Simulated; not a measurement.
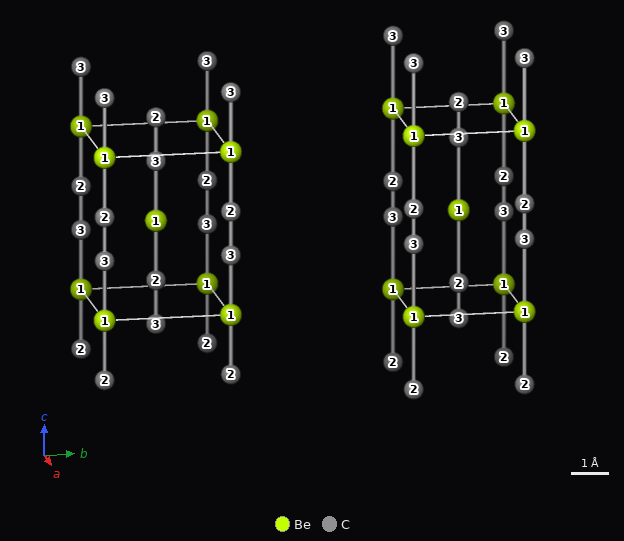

Two geometries of crystalline BeC2 (a generated structure, set up in I4/mmm) (coarse preliminary run), drawn at one scale. One is the start of a relaxation, the other its converged end. A ball-and-stick model of the conventional cell (2 times the calculation's cell), seen slightly off an axis. Lengths and directions refer to the drawn axes.

The calculation used an electronic-structure code, DFT LDA, scalar-relativistic, plane waves, PAW. Set-up: plane-wave cutoff 420 eV; k-point mesh 8 × 8 × 8; occupations gaussian; smearing width 0.1 eV; no spin polarisation; cell and atoms relaxed; force threshold 0.05 eV/Å; at most 80 steps.

**Which one is relaxed?**

The left one is the relaxed one. After 8 accepted moves (10 points after the start) the energy has fallen by 4.734 eV per cell of the calculation. The largest force component goes from 42 to 0.0035 eV/Å. The pressure goes from 74.96 to 0.02 GPa. At 2 points the geometry stayed and the basis and grid were re-selected for the new cell (energy shift of 40.7 meV per cell of the calculation at most each time). The largest moves relative to the cell, 0.17 Å, are those of C2 and C3. C3 goes along −c. Be stays in place. The volume changes by +16.9 %, with a = b 3.114 → 3.547 Å (+13.9 %), c 5.155 → 4.643 Å (−9.9 %). Near-neighbour distances that change, for instance: Be1–C2 2.073 → 1.699 Å, C2–C3 1.009 → 1.245 Å. The space group stays I4/mmm (No. 139).

A run of the LDA cell relaxation behind this (3 atoms in its input) took 11 s on one thread (processor not recorded). The program was a development build.
